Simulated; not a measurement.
# 8 CH4 in a periodic box: molecular dynamics, part 2 of 3

The plan is to see how the packed molecules move, order and perhaps react. The start is relaxed first. Runs: 260 steps of 0.5 fs under a Langevin thermostat at 400 K; 350 steps of 0.5 fs under a Nosé-Hoover thermostat at 400 K. The molecules were packed at random to 0.384 g/cm³.

DFT PBE+D3(BJ), plane waves, PAW, scalar-relativistic, no spin polarisation.

### Step 4. Run 1

260 steps of 0.5 fs under a Langevin thermostat at 400 K, from the relaxed start.

input.yaml

```yaml
crystal:
  lattice:
    - [8.215003, 0.0, 0.0]
    - [0.0, 8.215003, 0.0]
    - [0.0, 0.0, 8.215003]
  atoms:
    - { symbol: C, position: [0.07111096, 0.91172626, 0.03269387] }
    - { symbol: H, position: [-0.04364614, 0.93852063, -0.02899589] }
    - { symbol: H, position: [0.06952537, 0.96502516, 0.15495993] }
    - { symbol: H, position: [0.17209932, 0.96428596, -0.03657693] }
    - { symbol: H, position: [0.0867179, 0.77979157, 0.04174727] }
    - { symbol: C, position: [0.54167969, 0.01597436, 0.08048612] }
    - { symbol: H, position: [0.67326794, 0.0325222, 0.09314156] }
    - { symbol: H, position: [0.49677898, 0.09016937, -0.02062456] }
    - { symbol: H, position: [0.48124707, 0.05363823, 0.19300524] }
    - { symbol: H, position: [0.51516011, -0.11235181, 0.05655562] }
    - { symbol: C, position: [0.38528414, 0.6868483, 0.6497486] }
    - { symbol: H, position: [0.4214412, 0.76720913, 0.75069355] }
    - { symbol: H, position: [0.30140836, 0.59351871, 0.69442655] }
    - { symbol: H, position: [0.49360582, 0.62763834, 0.59910087] }
    - { symbol: H, position: [0.32536578, 0.75926791, 0.55496928] }
    - { symbol: C, position: [0.01043177, 0.34393203, 1.01906945] }
    - { symbol: H, position: [-0.07854765, 0.4414785, 1.04128565] }
    - { symbol: H, position: [0.13426102, 0.38919333, 1.04266223] }
    - { symbol: H, position: [0.00119451, 0.3033781, 0.89135232] }
    - { symbol: H, position: [-0.01506637, 0.24196509, 1.10082058] }
    - { symbol: C, position: [0.41325668, 0.45225332, 0.24189106] }
    - { symbol: H, position: [0.48728926, 0.50202158, 0.34063736] }
    - { symbol: H, position: [0.33461508, 0.35577371, 0.28920433] }
    - { symbol: H, position: [0.49261449, 0.40267476, 0.14699865] }
    - { symbol: H, position: [0.33814729, 0.54906324, 0.18985452] }
    - { symbol: C, position: [0.76288829, 0.66295902, 0.86665055] }
    - { symbol: H, position: [0.69209918, 0.55121711, 0.85052202] }
    - { symbol: H, position: [0.69697829, 0.7655038, 0.81286956] }
    - { symbol: H, position: [0.88202458, 0.64929774, 0.80728036] }
    - { symbol: H, position: [0.78129155, 0.68551798, 0.99654054] }
    - { symbol: C, position: [0.24455698, 0.24662682, 0.60633615] }
    - { symbol: H, position: [0.21790631, 0.23075574, 0.73612339] }
    - { symbol: H, position: [0.37613853, 0.25716794, 0.58846885] }
    - { symbol: H, position: [0.18449352, 0.35728791, 0.56161471] }
    - { symbol: H, position: [0.19864664, 0.14075571, 0.53937597] }
    - { symbol: C, position: [0.70462797, 0.14644799, 0.50862314] }
    - { symbol: H, position: [0.79903697, 0.23340944, 0.54576204] }
    - { symbol: H, position: [0.63895618, 0.10245234, 0.61643648] }
    - { symbol: H, position: [0.76164185, 0.04351707, 0.4463405] }
    - { symbol: H, position: [0.61908056, 0.20612021, 0.4251158] }
basis:
  ecutwfc: 420.0
kpoints:
  mp_grid: { grid: [1, 1, 1] }
hamiltonian:
  xc: pbe
  dispersion: d3bj
scf:
  occupations: { method: fermi_dirac, width: 0.05 }
  lower_state_search: "off"
md:
  timestep: 0.5
  n_steps: 260
  ensemble: nvt_langevin
  temperature: 400.0
  initial_velocities: maxwell_boltzmann
  seed: 618468
  friction: 0.02
```

On the command line:

```bash
dft run input.yaml --threads 1 --pin off --max-ram 3072MiB --backend cpu --events-out ev --progress --plain --runs-dir out
```

What it wrote (excerpt; [...] marks lines left out):

```text
Warning: md: disabling space-group detection — thermal motion breaks the input geometry's symmetry, so no spatial operation reduces the k-mesh or symmetrises the density; time reversal is kept, so that k and −k are solved as one point where they differ and the mesh holds both, and exact [...]
Warning: RAYON_NUM_THREADS=1 ignored (pool sized by the plan → 1); use --threads N
[...]
Pseudopotentials: kind: paw
Pseudopotential: C, paw, valence charge 4, recommended cutoff 420 eV (normal), C.paw
Pseudopotential: H, paw, valence charge 1, recommended cutoff 420 eV (normal), H.paw
Functional definition: PBE
[...]
Bands: 72, of which v1, the nominal top of the filled ones, is band 32 counted from 1 (31 counted from 0)
Symmetry: 1 space group operations
k-points: 1
[...]
SCF iter   1: F=—  HF=-2526.488515 eV  |F-HF|=—  |Δ(HF+E_count)|=         —  Δρ=1.75e-3  dr2=3.67e-2  ethr=1.77e-3  ⟨swp⟩=6.0  Hψ=348  notcnv=0  defer=24
[...]
md step     0: t =     0.00 fs  T =   390.0 K  F+E_penalty+E_count = -2526.50488656 eV  E_kin = 2.016456 eV  (8 SCF iters)
[...]
md step     1: t =     0.50 fs  T =   362.8 K  F+E_penalty+E_count = -2526.43807695 eV  E_kin = 1.875930 eV  (7 SCF iters)
[...]
SCF iter   6: F=—  HF=-2526.271784 eV  |F-HF|=—  |Δ(HF+E_count)|=   9.30e-8  Δρ=3.92e-6  dr2=8.41e-8  ethr=1.77e-9  ⟨swp⟩=2.0  Hψ=102  notcnv=0
```

### Step 5. More of the same log: dynamics from the start

The log, continued (excerpt; [...] marks lines left out):

```text
SCF iter   7: F=-2526.271784 eV  HF=-2526.271784 eV  |F-HF|=2.30e-10  |Δ(HF+E_count)|=   1.63e-8  Δρ=7.47e-7  dr2=2.94e-9  ethr=6.25e-11  ⟨swp⟩=4.0  Hψ=164  notcnv=0
[...]
md step     2: t =     1.00 fs  T =   323.8 K  F+E_penalty+E_count = -2526.27178390 eV  E_kin = 1.674342 eV  (7 SCF iters)
[...]
md step    17: t =     8.50 fs  T =   188.7 K  F+E_penalty+E_count = -2525.60092574 eV  E_kin = 0.975445 eV  (5 SCF iters)
[...]
  atom   3  H      0.15591575    -0.05269322     1.20066418
  atom   4  H      0.10821664    -1.48885937     1.43465417
  atom   5  H      0.03361058     0.29005240    -0.01553070
  atom   6  C     -0.82554880     0.23838458    -0.81919991
  atom   7  H      0.33935921     0.07053638    -0.11015559
  atom   8  H      0.14318425    -0.07322900     0.06966208
[...]
--- MD trajectory: 260 steps, t = 0.0 → 130.0 fs ---
  final state: T = 471.4 K   F+E_penalty+E_count = -2525.19301766 eV   E_kin = 2.437116 eV
```

Wall time 9.9 min (1 thread of an Arm CPU, shared host); peak memory 0.48 GiB.

### Step 6. Frames and traces

One step in 14; energies are changes from step 0; msd is the mean square displacement from the start, the centre of mass held:

```tsv
time (fs)	T (K)	potential energy change (meV/atom)	msd H (Å²)	msd C (Å²)
0.0	390	0.0	0.000	0.000
7.0	199	20.5	0.016	0.002
14.0	254	19.9	0.046	0.007
21.0	319	20.4	0.097	0.013
28.0	301	25.1	0.162	0.023
35.0	282	35.3	0.234	0.034
42.0	407	22.3	0.305	0.047
49.0	326	32.8	0.417	0.061
56.0	442	23.6	0.531	0.075
63.0	351	34.4	0.646	0.097
70.0	382	35.5	0.761	0.112
77.0	410	28.6	0.861	0.128
84.0	306	38.3	0.965	0.157
91.0	396	32.4	1.000	0.189
98.0	373	34.8	1.014	0.210
105.0	350	33.0	1.086	0.226
112.0	381	27.2	1.094	0.242
119.0	379	35.5	1.080	0.255
126.0	391	38.5	1.171	0.255
130.0	471	32.8	1.248	0.259
```

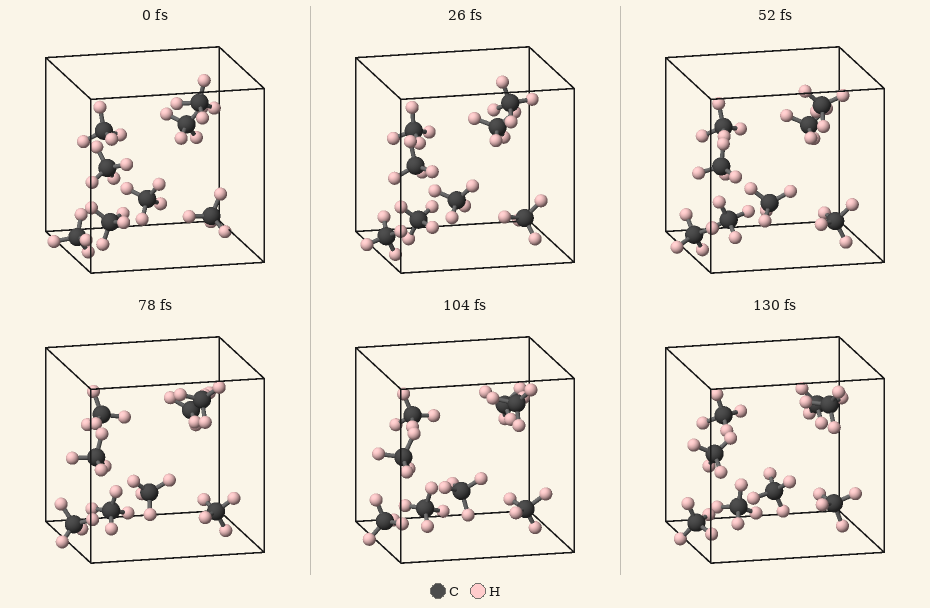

Six frames of the run, seen slightly off an axis. Each atom of the cell is drawn once. Atoms are followed across the cell's faces. Sticks are the contacts of the first frame, kept unless stretched by 40 %.

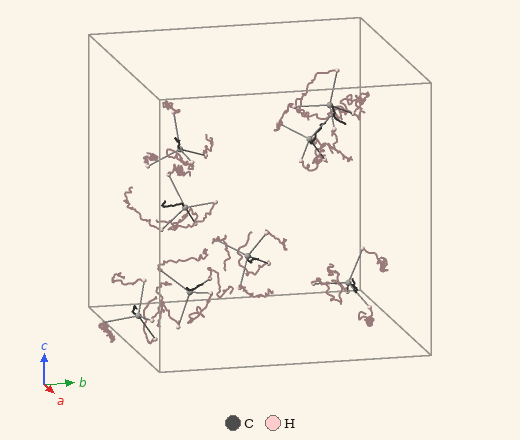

The track of every atom over the whole run, drawn from its starting place (pale balls).

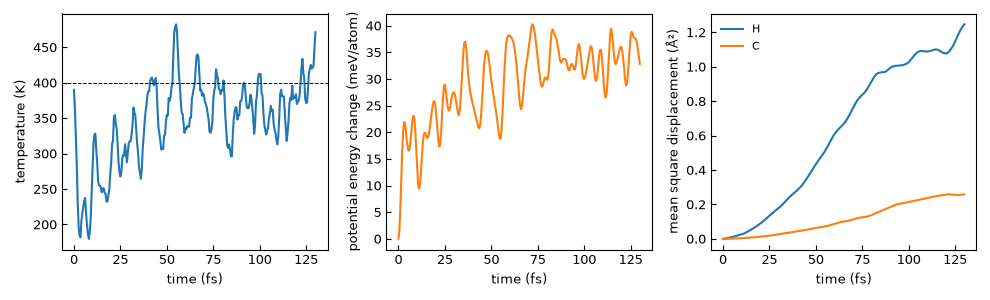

Traces against time; each panel has its own scale. The dashed line is the set temperature.

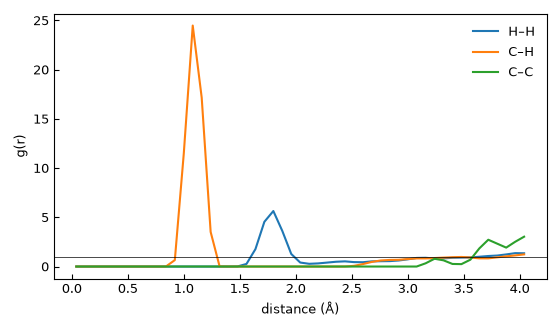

Pair distribution functions over the second half of the run, in bins of 0.08 Å, lightly smoothed, out to 4.1 Å.

First peaks of g(r) (not always the tallest), and, where a minimum follows, the mean number of second-named atoms round a first-named one up to the next minimum:

```tsv
pair	peak (Å)	height	minimum (Å)	neighbours
H–H	1.80	5.6	2.12	3.2
C–H	1.08	24.5	1.40	4.0
C–C	3.72	2.7	-	-
```

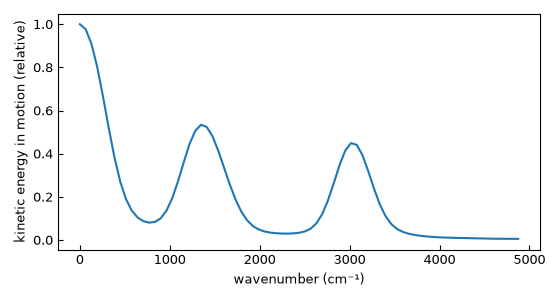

Power spectrum of the mass-weighted velocities; a run of 130 fs resolves no finer than about 510 cm⁻¹.

### Step 7. Frames from the trajectory

Extended XYZ, with forces in eV/Å:

```xyz
40
Lattice="8.215 0.000 0.000 0.000 8.215 0.000 0.000 0.000 8.215" Properties=species:S:1:pos:R:3:forces:R:3 pbc="T T T" time_fs=65.0 T=399 dE=1.0629
C     0.926    7.627    0.072   -0.335   -0.312   -1.395
H    -0.051    7.291    0.447   -0.075    0.370   -0.300
H     1.354    8.339    0.760    0.201    0.246    0.187
H     0.905    8.042   -0.993   -0.338   -0.344    1.383
H     1.525    6.719    0.011    0.376   -0.083    0.180
C     4.090    0.064    0.699    0.334   -1.362   -0.134
H     4.856    0.719    1.085    0.205    0.384    0.285
H     3.422    0.564    0.021   -0.159    0.397   -0.467
H     3.485   -0.393    1.484    0.061    0.202    0.349
H     4.588   -0.790    0.191   -0.180    0.447   -0.013
C     2.992    5.868    5.361    0.729   -0.003    0.146
H     2.914    6.652    6.195    0.247   -0.838   -1.467
H     2.604    4.932    5.746    0.112   -0.452    0.565
H     4.047    5.654    4.973   -1.245    0.574    0.618
H     2.336    6.003    4.493    0.059    0.775    0.008
C     0.193    2.753    8.478   -0.069   -0.079   -0.952
H    -0.126    3.794    8.402   -0.468   -0.089    0.174
H     0.933    2.629    7.673    0.081   -0.112    0.519
H    -0.578    1.994    8.316   -0.423    0.364   -0.238
H     0.574    2.540    9.453    0.702    0.013    0.728
C     3.453    3.773    1.805    0.190    1.685   -0.616
H     3.717    4.771    2.181   -0.120   -0.091    0.556
H     3.434    3.036    2.584    0.133   -0.493    0.343
H     4.217    3.650    1.036    0.015   -0.730   -0.153
H     2.478    3.913    1.339   -0.155   -0.312   -0.110
C     6.356    5.558    6.878   -1.617    0.095   -1.540
H     5.250    5.661    6.595    1.464    0.393    0.402
H     6.727    6.341    7.513    0.040    0.854   -0.046
H     6.943    5.441    5.931   -0.229   -0.008    0.835
H     6.356    4.698    7.498    0.358   -1.362    0.368
C     1.996    1.940    5.250   -0.424   -0.554   -0.978
H     1.723    1.871    6.290    0.022   -0.329    0.365
H     3.041    1.728    5.083    0.450   -0.846    0.137
H     1.992    2.979    4.985   -0.752    0.823   -0.406
H     1.316    1.305    4.598    0.778    0.786    0.663
C     5.768    0.772    4.257   -1.326    0.914   -0.783
H     6.688    1.070    3.882    2.252    0.293   -0.669
H     5.670    1.139    5.232   -0.040    0.233    1.892
H     5.613   -0.271    4.170   -0.320   -1.126   -0.097
H     5.072    1.379    3.679   -0.531   -0.325   -0.337
40
Lattice="8.215 0.000 0.000 0.000 8.215 0.000 0.000 0.000 8.215" Properties=species:S:1:pos:R:3:forces:R:3 pbc="T T T" time_fs=130.0 T=471 dE=1.3119
C     1.100    7.474    0.525   -1.245    0.816   -2.532
H     0.080    7.061    0.735    0.780    0.427    0.061
H     1.260    8.456    0.953    0.156   -0.053    1.201
H     1.075    7.887   -0.580    0.108   -1.489    1.435
H     1.875    6.721    0.687    0.034    0.290   -0.015
C     4.327    0.115    0.841   -0.826    0.238   -0.819
H     5.226    0.606    0.480    0.339    0.070   -0.110
H     3.568    0.901    0.986    0.143   -0.073    0.070
H     4.529   -0.337    1.818   -0.135   -0.453   -0.400
H     3.906   -0.534    0.017    0.628    0.179    1.086
C     2.795    6.236    5.684    2.037    2.485   -0.571
H     2.793    7.329    6.045   -0.172   -1.586   -0.133
H     2.798    5.517    6.478    0.254   -0.357    0.599
H     3.716    6.202    5.015   -0.917   -0.416    0.823
H     1.947    6.093    5.070   -1.171   -0.189   -0.800
C     0.157    3.205    8.617   -0.090   -2.968   -1.176
H    -0.154    4.111    8.186   -0.579    1.436   -0.395
H     1.120    2.917    8.059   -1.271    0.041    0.887
H    -0.704    2.412    8.440    1.748    1.320    0.216
H     0.323    3.287    9.678    0.196    0.112    0.517
C     3.614    3.990    1.924    1.560   -0.403    0.502
H     4.444    4.507    2.524   -0.982   -0.663   -0.833
H     3.915    2.926    1.719   -0.237    0.742    0.521
H     3.542    4.434    0.927   -0.279    0.382    0.136
H     2.693    4.029    2.517   -0.047    0.013   -0.280
C     6.587    5.839    6.601   -0.138    0.292   -1.205
H     5.826    6.623    6.693   -0.246   -0.306   -0.326
H     7.290    6.087    7.350    0.963   -0.095    1.105
H     7.143    5.917    5.643   -0.437    0.074    0.203
H     6.202    4.825    6.697   -0.203    0.002    0.187
C     2.076    1.992    5.260   -3.109   -0.812   -0.945
H     2.099    1.664    6.270    0.492   -0.246    1.224
H     3.012    1.899    4.761    0.870    0.580   -0.315
H     1.491    2.954    5.251    0.961   -0.612   -0.383
H     1.398    1.190    4.776    0.723    1.130    0.403
C     5.511    0.669    4.346    1.337   -2.717   -3.514
H     6.488    0.714    3.704   -1.419    0.278    1.176
H     5.417    1.456    5.009   -0.159    1.702    1.411
H     5.561   -0.328    4.831   -0.158    0.546    0.085
H     4.692    0.620    3.573    0.490    0.285    0.903
```

On run 1: Against a set 400 K the second half averages 373 K with a spread of 34 K (in equilibrium 40 atoms would scatter by about 52 K, over a far longer run). Over the second half H atoms stand 1.0 Å (root mean square) from where they began, and the farthest move is 2.0 Å.

[end of part 2 of 3]
